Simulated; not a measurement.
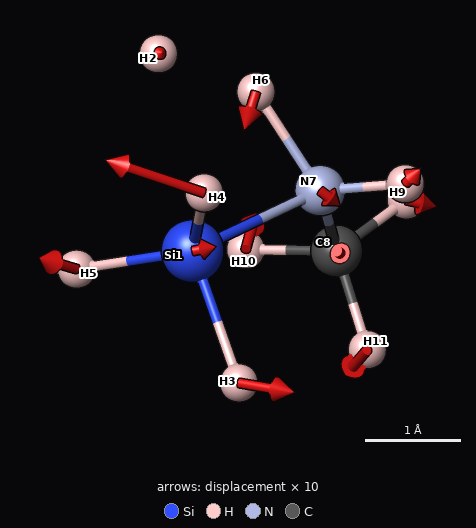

A constrained relaxation of CH₉NSi. The starting structure is drawn; red arrows show the displacements, 10 times their true length. The two geometries are superimposed by the best rigid fit.

A ball-and-stick model, seen from a free direction.

The reaction that was planned forms Si1–N7, H2–H6 and breaks Si1–H2, H6–N7 (atoms numbered from 1 in input order).

Computed with an electronic-structure code, RKS PBE0-D4/def2-SVP. Set-up: held fixed: the distance between atoms 1 (Si) and 7 (N), the distance between atoms 2 (H) and 6 (H), the distance between atoms 1 (Si) and 2 (H), the distance between atoms 6 (H) and 7 (N), counting from 1; force threshold 0.04 eV/Å; at most 150 steps.

Question: Describe the change and its energy.

Answer: The largest move after the best rigid fit is that of an H atom, 0.12 Å. By element the largest moves are H 0.12 Å, N 0.03 Å, C 0.03 Å, Si 0.03 Å. Some distances before and after: H–Si 1.446 → 1.483 Å, H–Si 1.487 → 1.516 Å, C–H 1.088 → 1.101 Å, C–N 1.450 → 1.460 Å. Among the angles between lasting bonds that change: H–Si–H 126.5° → 118.8°, H–Si–N 109.0° → 113.6°, Si–N–H 82.8° → 80.0°. After 3 accepted moves (4 points after the start) the energy has fallen by 2.12 kcal/mol. The largest force component left free by the constraints goes from 0.7 to 0.029 eV/Å. The line search rejected the trial step at point 3 of the run, counted from 0. The run took 6.5 s on 4 threads of Arm Neoverse V1, with other jobs on the host.
